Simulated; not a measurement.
# Calculations on CH₃BClN and related structures

Part 1: Relaxation

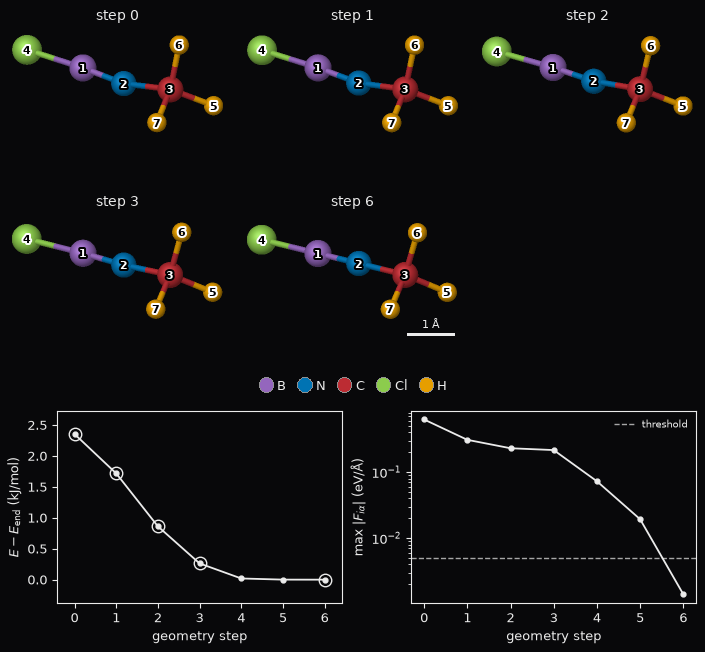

Frames of a relaxation of CH3BClN, marked on the history of the run. Style: ball-and-stick. Shown from a free direction.

It is one of the separated products of a reaction.

Theory: RKS PBE0-D4/def2-TZVP. Set-up: force threshold 0.005 eV/Å; at most 200 steps.

> Describe the path.

The energy falls by 2.35 kJ/mol in 6 geometry steps. The largest force component goes from 0.63 to 0.0014 eV/Å. The largest move after the best rigid fit is that of N2, 0.14 Å. By element the largest moves are N 0.14 Å, H 0.10 Å, Cl 0.09 Å, C 0.01 Å, B 0.01 Å. Some distances before and after: N2–C3 1.412 → 1.401 Å, B1–Cl4 1.686 → 1.696 Å, B1–N2 1.241 → 1.234 Å. Bond angles that change, for instance: B1–N2–C3 169.1° → 180.0°, N2–B1–Cl4 177.5° → 180.0°. The run took 12 s on 4 threads of Arm Neoverse V1, on a shared host. From step 0 to 1: energy −0.64 kJ/mol. From step 1 to 2: N2 moves most (0.04 Å), energy −0.86 kJ/mol. From step 2 to 3: N2 moves most (0.05 Å), energy −0.60 kJ/mol. From step 3 to 6: N2 moves most (0.04 Å), energy −0.26 kJ/mol.

Part 2: Relaxation

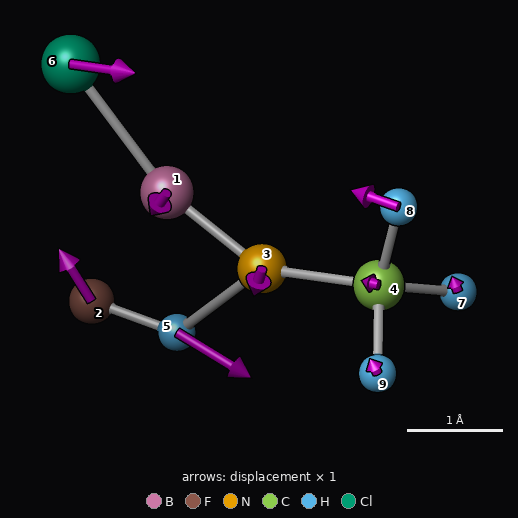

This is a relaxation of CH₄BClFN. The starting structure is drawn; purple arrows show the displacements, at their true length. The two geometries are superimposed by the best rigid fit.

The picture is a ball-and-stick view, seen at a tilt.

The calculation used RKS SPW92 (LDA)/def2-SVP.

Input file:
```yaml
crystal:
  periodic: [false, false, false]
  atoms:
    - {symbol: B, position_ang: [-0.915601, 0.659882, -0.550250]}
    - {symbol: F, position_ang: [-0.428544, 0.342304, -2.340606]}
    - {symbol: N, position_ang: [0.073909, -0.051042, -0.126528]}
    - {symbol: C, position_ang: [0.710293, -0.522393, 1.057939]}
    - {symbol: H, position_ang: [0.179927, -0.101482, -1.641477]}
    - {symbol: Cl, position_ang: [-2.303801, 1.647558, -0.534284]}
    - {symbol: H, position_ang: [1.745534, -0.172178, 1.101483]}
    - {symbol: H, position_ang: [0.200151, -0.187114, 1.965341]}
    - {symbol: H, position_ang: [0.738030, -1.615636, 1.068284]}
basis:
  gaussian: {orbitals: def2-SVP}
hamiltonian: {xc: lda}
relax: {f_tol: 0.03, max_steps: 60, escape_saddle: false}
```

Run as
```bash
dft run in.yaml --threads 4 --pin off --events-out ev --progress --plain --max-ram 9574MiB
```

### What did the optimiser do to the structure, and how much energy did it gain?

The atom that moves furthest after the best rigid fit is H5 (0.96 Å). By element the largest moves are H 0.96 Å, Cl 0.82 Å, F 0.69 Å, B 0.42 Å, N 0.41 Å, C 0.22 Å. Near-neighbour distances that change, for instance: F2–H5 1.028 → 2.522 Å, B1–F2 1.882 → 1.327 Å, N3–H5 1.519 → 1.026 Å, B1–N3 1.290 → 1.390 Å. New bonds form, among them: B1–F2 (1.88 → 1.33 Å). Bonds break, among them: F2–H5 (1.03 → 2.52 Å). Bond angles that change, for instance: N3–B1–Cl6 160.3° → 121.4°, B1–N3–C4 142.9° → 127.5°, N3–C4–H8 112.3° → 108.8°. The energy falls by 311.5 kJ/mol in 15 geometry steps. Largest force component: 0.98 eV/Å at the start, 0.018 eV/Å at the end.

Part 3: Reaction

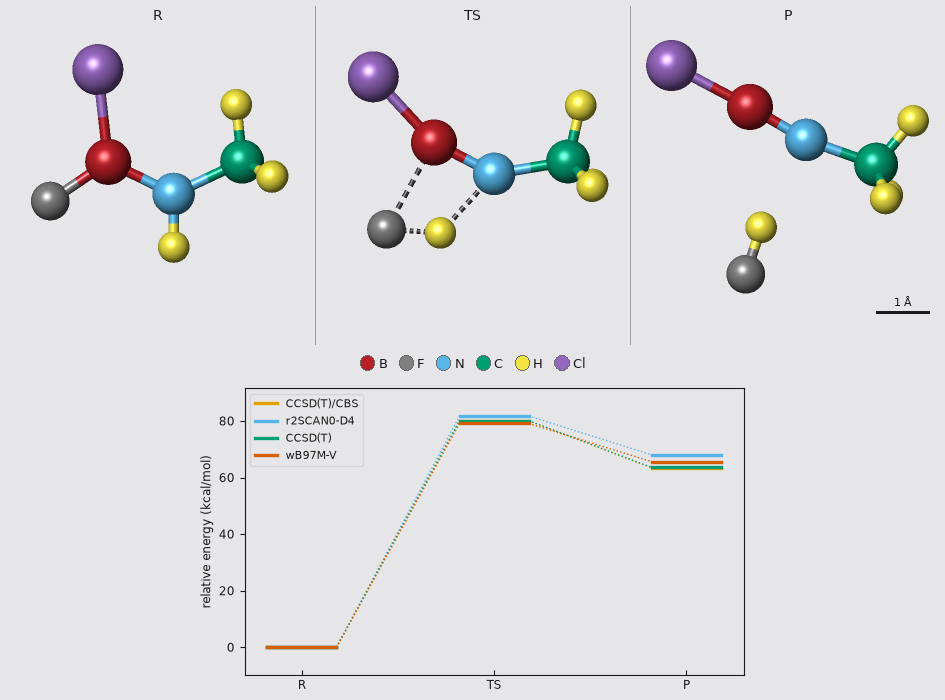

A reaction step of CH4BClFN, with its energy diagram. The picture is a ball-and-stick view, seen face on. Dashed sticks mark bonds that form or break.

Stationary points at PBE0-D4/def2-TZVP, single-point energies with CCSD(T)/CBS, r2SCAN0-D4, CCSD(T), wB97M-V (def2-TZVPP where no basis is named). The energies are electronic, without zero-point or thermal terms, and both ends are the minima reached downhill from the saddle, with any fragments still in contact. CCSD(T)/CBS stands for a frozen-core estimate: MP2 correlation extrapolated from def2-TZVPP and def2-QZVPP, CCSD(T) minus MP2 from the smaller set.

Describe the step and its energetics.

Answer. Counted by bonded pieces, R holds CH₄BClFN and P holds CH₃BClN + HF. From R over the saddle to P, a bond forms: F–H (2.51 → 1.03 → 0.94 Å). Bonds break: B–F (1.33 → 1.88 → 3.18 Å), H–N (1.01 → 1.52 → 1.87 Å). The saddle has one imaginary mode, 500i cm⁻¹. With CCSD(T)/CBS the barrier is 80.1 kcal/mol from R and 16.7 kcal/mol from P, and P lies 63.4 kcal/mol above R. By Pauling bond orders of the changing bonds the saddle lies closer to P, the higher end, as Hammond's postulate suggests.

| level | barrier from R (kcal/mol) | barrier from P (kcal/mol) | P less R (kcal/mol) |
| --- | --- | --- | --- |
| CCSD(T)/CBS | 80.1 | 16.7 | 63.4 |
| r2SCAN0-D4 | 81.7 | 13.7 | 68.0 |
| CCSD(T) | 80.1 | 16.6 | 63.6 |
| wB97M-V | 79.1 | 13.5 | 65.6 |

Against CCSD(T)/CBS, CCSD(T) comes closest on the barrier from R (+0.0 kcal/mol) and r2SCAN0-D4 misses most (+1.7 kcal/mol).

Part 4: Path

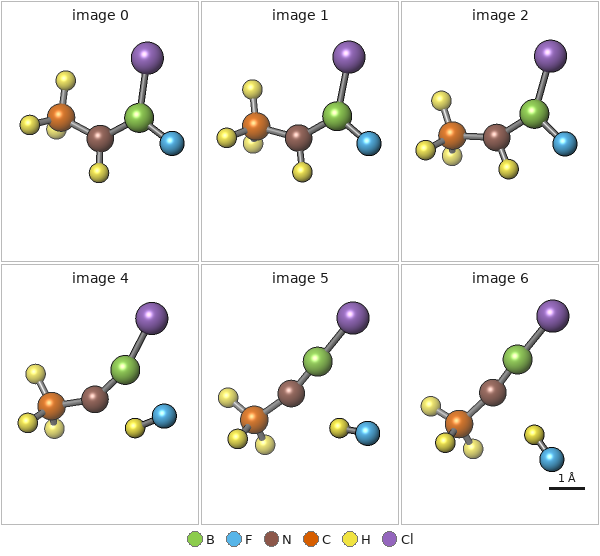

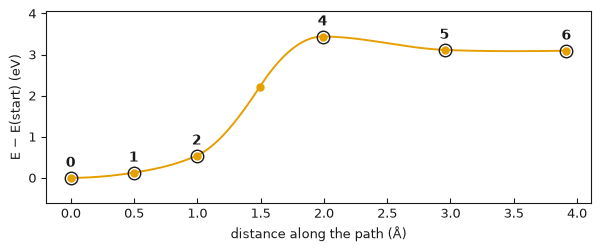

NEB run on CH₄BClFN. Images are numbered from 0 (start) to 6 (end). A ball-and-stick model, seen at a tilt.

These are results of RKS PBE0-D4/def2-SVP, not measurements.

Input file:
```yaml
crystal:
  periodic: [false, false, false]
  atoms:
    - {symbol: B, position_ang: [-0.801814, 0.585311, -0.961653]}
    - {symbol: F, position_ang: [-0.952846, 0.718583, -2.278303]}
    - {symbol: N, position_ang: [0.250465, -0.167365, -0.462916]}
    - {symbol: C, position_ang: [0.590847, -0.435287, 0.913646]}
    - {symbol: H, position_ang: [0.863128, -0.587135, -1.145045]}
    - {symbol: Cl, position_ang: [-1.975489, 1.392438, 0.083766]}
    - {symbol: H, position_ang: [1.589329, -0.060997, 1.156235]}
    - {symbol: H, position_ang: [-0.126026, 0.061455, 1.565249]}
    - {symbol: H, position_ang: [0.562305, -1.507104, 1.128919]}
basis:
  gaussian: {orbitals: def2-SVP}
hamiltonian: {xc: pbe0, dispersion: d4}
neb:
  images: 5
  climbing: true
  max_iterations: 40
  initial_path: idpp
  final_atoms:
    - {symbol: B, position_ang: [-1.306439, 0.942735, -0.059482]}
    - {symbol: F, position_ang: [0.521525, -0.357850, -2.318490]}
    - {symbol: N, position_ang: [-0.339094, 0.242252, 0.279161]}
    - {symbol: C, position_ang: [0.680594, -0.498875, 0.914933]}
    - {symbol: H, position_ang: [0.161852, -0.101806, -1.491035]}
    - {symbol: Cl, position_ang: [-2.602672, 1.881953, -0.590258]}
    - {symbol: H, position_ang: [1.666381, -0.096655, 0.666946]}
    - {symbol: H, position_ang: [0.560162, -0.467192, 2.000692]}
    - {symbol: H, position_ang: [0.657590, -1.544661, 0.597433]}
```

Launched with:
```bash
dft run in.yaml --threads 4 --pin off --events-out ev --progress --plain --max-ram 9574MiB
```

Q: Describe the mechanism and the energy profile.

A: Breaking: B–F (1.33 → 3.18 Å), H–N (1.01 → 1.87 Å). Forming: F–H (2.51 → 0.94 Å). The energy climbs by 3.44 eV to image 4 and then falls by 0.35 eV, so the end point sits at +3.09 eV. The band converged in 15 iterations. The largest component of the band force went from 5.2 to 0.018 eV/Å. The climbing image converged on the top of the path. The largest force component is 0.42 eV/Å at the start and 0.42 eV/Å at the end; unless such forces sit on atoms held in place, that end is no minimum, and the barrier measured from it can be far off.
